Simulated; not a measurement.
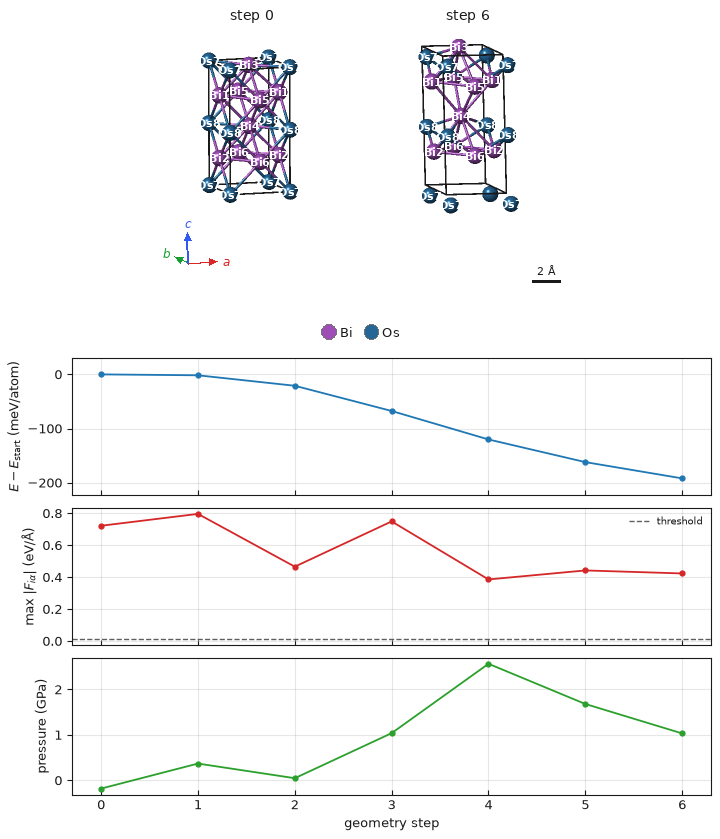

First and last geometry of a relaxation of solid Bi₃Os (built on the Cu3Au (L1_2)_221 type) (coarse preliminary run), with the history of the run. The picture is a ball-and-stick view of the cell of the calculation, seen slightly off an axis.

All numbers below come from DFT PBE, scalar-relativistic, plane waves, PAW.

The input:
```yaml
crystal:
  lattice:
    - [-4.6835480057, 0.0110567259, 0.0015761352]
    - [0.0015761352, -0.0264204432, -4.7095259059]
    - [0.0221134517, -9.3076895911, -0.0528408864]
  atoms:
    - { symbol: Bi, position: [1.001646957, 0.5038438387, 0.7585626079] }
    - { symbol: Bi, position: [0.9964061074, 0.5006084429, 0.2551238842] }
    - { symbol: Bi, position: [0.4900307836, 0.4935196455, 0.9918117946] }
    - { symbol: Bi, position: [0.5074615566, 0.5136674972, 0.4999779582] }
    - { symbol: Bi, position: [0.4960511017, -0.0072529535, 0.7467415416] }
    - { symbol: Bi, position: [0.5013767142, -0.0082808219, 0.2520849205] }
    - { symbol: Os, position: [1.0043295529, 1.0030891855, 0.9989766282] }
    - { symbol: Os, position: [0.0026972266, 1.0008051656, 0.4967206648] }
basis:
  ecutwfc: 420
kpoints:
  mp_grid: { grid: [6, 6, 4] }
hamiltonian:
  xc: pbe
scf:
  occupations: { method: gaussian, width: 0.1 }
output:
  forces: true
  stress: true
  eigenvalues: true
relax:
  adjacent_minimum: "off"
  f_tol: 0.015
  max_steps: 120
  cell: { stress_tol: 0.15 }
```

Command:
```bash
dft run input.yaml --threads 1 --pin off --max-ram 2560MiB --backend cpu --events-out ev --progress --plain --runs-dir out
```

**Read the history and describe the run.**

The run was cut off at its time limit before the relaxation converged, so the last structure is only a point on the way. Over 6 geometry steps the energy falls by 192 meV per atom. Largest force component: 0.72 eV/Å at the start, 0.42 eV/Å at the end. The pressure goes from −0.18 to 1.03 GPa. The largest move relative to the cell is that of Os7, 0.91 Å roughly along [1 0 −1]. By element the largest moves are Os 0.91 Å, Bi 0.42 Å. The drawn cell changes as follows: a 4.684 → 4.716 Å (+0.7 %), b 4.710 → 4.666 Å (−0.9 %), c 9.308 → 10.381 Å (+11.5 %), α 89.4° → 89.2°, β 90.3° → 93.0°; the volume changes by +11.1 %. Some distances before and after: Bi6–Os7 3.339 → 4.739 Å, Bi1–Os8 3.418 → 4.631 Å, Bi2–Os7 3.341 → 4.549 Å, Bi5–Os8 3.331 → 4.473 Å. Among the angles between lasting bonds that change: Bi1–Os7–Bi3 120.7° → 154.3°, Bi1–Os7–Bi3 120.3° → 153.1°, Bi5–Os7–Bi5 89.8° → 113.7°. The space group stays P1 (No. 1).

The PBE cell relaxation behind this (8 atoms in its input) was stopped at its time limit after 24 min of wall time on one thread of Intel Xeon at 2.7 GHz, with a peak memory of 1 GiB. The host was shared, and the program was a development build.
